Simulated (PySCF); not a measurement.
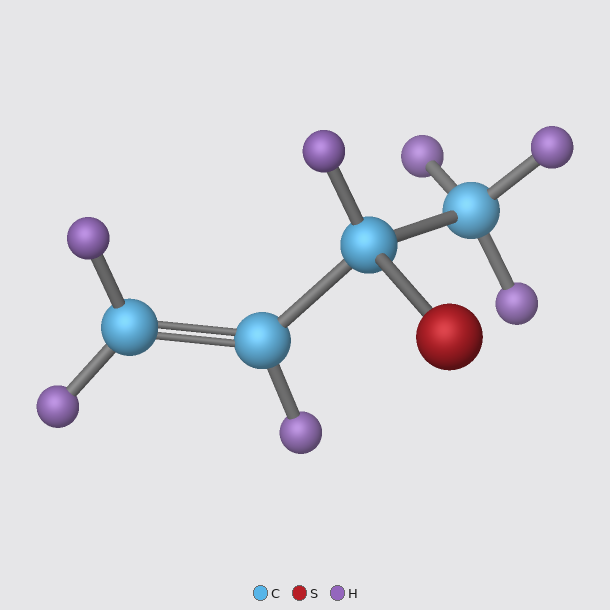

Charge −1, singlet. The geometry was computed by an optimisation with GFN2-xTB. No frequency run is at hand to confirm it as a minimum. Level of theory: PBE0/def2-SVPD, gas phase (PySCF 2.14.0).

Computed properties:

The species is C₄H₇S⁻ (`C=C[C@H](C)[S-]`).
- HOMO energy (Kohn–Sham orbital): −0.20 eV
- mean static polarisability: 97.5 bohr³

Time and hardware: the TDDFT PBE0/def2-SVPD run behind this (12 atoms in its input) took 34 s of wall time on one thread (processor not recorded).
